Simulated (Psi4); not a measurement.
**Si₄ (charge −4): optimise calculation**

Si₄, charge −4, computed with PBE/aug-cc-pVDZ, RKS, dispersion D4 (Psi4 1.11).

The run did not end well. The geometry comes from this level: GFN2-xTB.

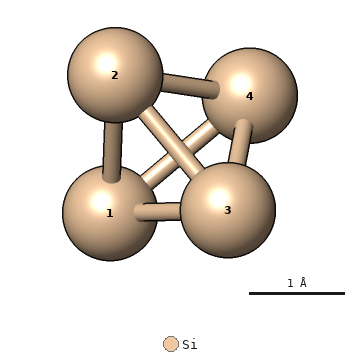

**Figure 1.** The input geometry (ball-and-stick view, seen at a tilt; atoms are numbered from 1 in the order of the input). Bond lengths as drawn: Si–Si 1.86 to 1.92 Å.

### Input file (input.dat)
```
memory 1600 MB

molecule mol {
  -4 1
  Si     1.192070     0.002750     0.077130
  Si    -0.464400     0.319820     0.998540
  Si    -0.347870     0.727680    -0.815170
  Si    -0.379790    -1.050250    -0.260510
  units angstrom
}

set {
  basis                   aug-cc-pVDZ
  geom_maxiter            60
  d_convergence           1e-06
  maxiter                 100
  soscf                   true
  soscf_start_convergence 0.001
}

result, w = optimize("pbe-d4", return_wfn=True)
print_variables()
```

Hardware: 1 thread of Intel Xeon (Granite Rapids), 64 GiB of memory available, shared host.

Launched with:
```bash
psi4 -i input.dat -o output.dat -n 1
```

### Log
```
Psi4 1.11 release

gradient() will perform analytic gradient computation.

   => Loading Basis Set <=

    Name: AUG-CC-PVDZ
    Role: ORBITAL
    Keyword: BASIS

   => PBE-D4(BJ,EEQ)ATM: Empirical Dispersion <=

        a1 =       0.385750
        a2 =       4.806885
       alp =      16.000000
        s6 =       1.000000
        s8 =       0.959481
        s9 =       1.000000
        ga =       3.000000
        gc =       2.000000
        wf =       6.000000

         ---------------------------------------------------------
                                   SCF
                              RKS Reference
                        1 Threads,   1525 MiB Core
         ---------------------------------------------------------

  ==> Geometry <==

    Molecular point group: c1
    Full point group: C1

    Geometry (in Angstrom), charge = -4, multiplicity = 1:

       Center              X                  Y                   Z               Mass
    ------------   -----------------  -----------------  -----------------  -----------------
         SI           1.192067500000     0.002750000000     0.077132500000    27.976926534650
         SI          -0.464402500000     0.319820000000     0.998542500000    27.976926534650
         SI          -0.347872500000     0.727680000000    -0.815167500000    27.976926534650
         SI          -0.379792500000    -1.050250000000    -0.260507500000    27.976926534650

  Running in c1 symmetry.

  Rotational constants: A =      0.17367  B =      0.16566  C =      0.16565 [cm^-1]
  Rotational constants: A =   5206.48717  B =   4966.30977  C =   4966.09436 [MHz]
  Nuclear repulsion =  328.955874723462045

  Charge       = -4
  Multiplicity = 1
  Electrons    = 60
  Nalpha       = 30
  Nbeta        = 30

  ==> Algorithm <==

  SCF Algorithm Type is DF.
  DIIS enabled.
  MOM disabled.
  Fractional occupation disabled.
  Guess Type is SAD.
  Energy threshold   = 1.00e-08
  Density threshold  = 1.00e-06
  Integral threshold = 1.00e-12

  ==> Primary Basis <==

  Basis Set: AUG-CC-PVDZ
    Blend: AUG-CC-PVDZ
    Number of shells: 44
    Number of basis functions: 108
    Number of Cartesian functions: 116
    Spherical Harmonics?: true
    Max angular momentum: 2

  ==> DFT Potential <==

   => LibXC <=

    Version 7.1.2

   => Composite Functional: PBE-D4BJEEQATM <=

    PBE GGA Exchange-Correlation Functional

    Deriv               =              1
    GGA                 =           TRUE
    Meta                =          FALSE

    Exchange Hybrid     =          FALSE
    MP2 Hybrid          =          FALSE

   => Exchange Functionals <=

    1.0000     XC_GGA_X_PBE

   => Correlation Functionals <=

    1.0000     XC_GGA_C_PBE

   => LibXC Density Thresholds  <==

    XC_GGA_C_PBE:  1.00E-12
    XC_GGA_X_PBE:  1.00E-15

   => Molecular Quadrature <=

    Radial Scheme          =       TREUTLER
    Pruning Scheme         =           NONE
    Nuclear Scheme         =       TREUTLER

    Blocking Scheme        =         OCTREE
    BS radius alpha        =              1
    Pruning alpha          =              1
    Radial Points          =             75
    Spherical Points       =            302
    Total Points           =          87942
    Total Blocks           =            769
    Max Points             =            255
    Max Functions          =            108
    Weights Tolerance      =       1.00E-15

   => Loading Basis Set <=

    Name: (AUG-CC-PVDZ AUX)
    Role: JKFIT
    Keyword: DF_BASIS_SCF

  ==> Integral Setup <==

  DFHelper Memory: AOs need 0.048 GiB; user supplied 0.854 GiB.
  SCF_SUBTYPE=INCORE selected. In-core MEM_DF algorithm will be used.
  Using in-core AOs.

  ==> MemDFJK: Density-Fitted J/K Matrices <==

    J tasked:                   Yes
    K tasked:                    No
    wK tasked:                   No
    Memory [MiB]:               874
    Algorithm:                 Core
    Schwarz Cutoff:           1E-12
    Mask sparsity (%):       0.0000
    Fitting Condition:        1E-10

   => Auxiliary Basis Set <=

  Basis Set: (AUG-CC-PVDZ AUX)
    Blend: AUG-CC-PVDZ-JKFIT
    Number of shells: 160
    Number of basis functions: 512
    Number of Cartesian functions: 600
    Spherical Harmonics?: true
    Max angular momentum: 3

  Cached 100.0% of DFT collocation blocks in 0.263 [GiB].

  Minimum eigenvalue in the overlap matrix is 1.8873919117E-04.
  Reciprocal condition number of the overlap matrix is 2.2175881387E-05.
    Using symmetric orthogonalization.

  ==> Pre-Iterations <==

  SCF Guess: Superposition of Atomic Densities via on-the-fly atomic UHF (no occupation information).

   -------------------------
    Irrep   Nso     Nmo
   -------------------------
     A        108     108
   -------------------------
    Total     108     108
   -------------------------

  ==> Iterations <==

                           Total Energy        Delta E     RMS |[F,P]|

   @DF-RKS iter SAD: -1158.53761555219126   -1.15854e+03   0.00000e+00
   @DF-RKS iter   1: -1153.76781087535778    4.76980e+00   1.38336e-02 ADIIS/DIIS
   @DF-RKS iter   2: -1130.05312539419447    2.37147e+01   1.21658e-02 ADIIS/DIIS
   @DF-RKS iter   3: -1151.90994137457119   -2.18568e+01   1.79665e-02 ADIIS/DIIS
   @DF-RKS iter   4: -1153.09542999147766   -1.18549e+00   1.53839e-02 ADIIS/DIIS
   @DF-RKS iter   5: -1152.91624821275332    1.79182e-01   1.58610e-02 ADIIS/DIIS
   @DF-RKS iter   6: -1152.93413562813680   -1.78874e-02   1.57082e-02 ADIIS/DIIS
   @DF-RKS iter   7: -1152.69979821474885    2.34337e-01   1.63062e-02 ADIIS/DIIS
   @DF-RKS iter   8: -1152.70073127618684   -9.33061e-04   1.62578e-02 ADIIS/DIIS
   @DF-RKS iter   9: -1152.70031865839178    4.12618e-04   1.62634e-02 ADIIS/DIIS
[... 81 lines of further cycles ...]
   @DF-RKS iter  91: -1156.34553660580809   -2.66227e-03   1.14724e-03 ADIIS/DIIS
   @DF-RKS iter  92: -1156.34176466198892    3.77194e-03   1.23637e-03 ADIIS/DIIS
   @DF-RKS iter  93: -1156.35522118589188   -1.34565e-02   8.06045e-04 ADIIS/DIIS
   @DF-RKS iter  94: -1156.35037481635027    4.84637e-03   9.56918e-04 SOKS, nmicro=5
   @DF-RKS iter  95: -1156.36456140782525   -1.41866e-02   1.60013e-04 SOKS, nmicro=5
   @DF-RKS iter  96: -1156.16646769880867    1.98094e-01   2.88654e-03 SOKS, nmicro=5
   @DF-RKS iter  97: -1156.07343466101929    9.30330e-02   2.84174e-03 ADIIS/DIIS
   @DF-RKS iter  98: -1156.35474295479071   -2.81308e-01   8.57026e-04 ADIIS/DIIS
   @DF-RKS iter  99: -1156.35760738985914   -2.86444e-03   7.12578e-04 SOKS, nmicro=5
   @DF-RKS iter 100: -1156.34727884815220    1.03285e-02   7.89073e-04 SOKS, nmicro=5

PsiException: Could not converge SCF iterations in 100 iterations.

  Failed to converge.

psi4.driver.p4util.exceptions.SCFConvergenceError: Could not converge SCF iterations in 100 iterations.

Printing out the relevant lines from the Psithon --> Python processed input file:
    core.set_global_option("GEOM_MAXITER", 60)
    core.set_global_option("D_CONVERGENCE", 1e-06)
    core.set_global_option("MAXITER", 100)
    core.set_global_option("SOSCF", "true")
    core.set_global_option("SOSCF_START_CONVERGENCE", 0.001)
--> result, w = optimize("pbe-d4", return_wfn=True)
    print_variables()

!-------------------------------------------------------!
!                                                       !
!  Could not converge SCF iterations in 100 iterations. !
!                                                       !
!-------------------------------------------------------!

    Psi4 run time: 0:00:53.73
```

### What the run reported

| quantity | value |
| --- | --- |
| outcome | not converged |
| wall time | 55 s |
| peak memory | 0.56 GiB |

### What went wrong

The run did not converge: “Could not converge SCF iterations in 100 iterations.” Its last values are not results.
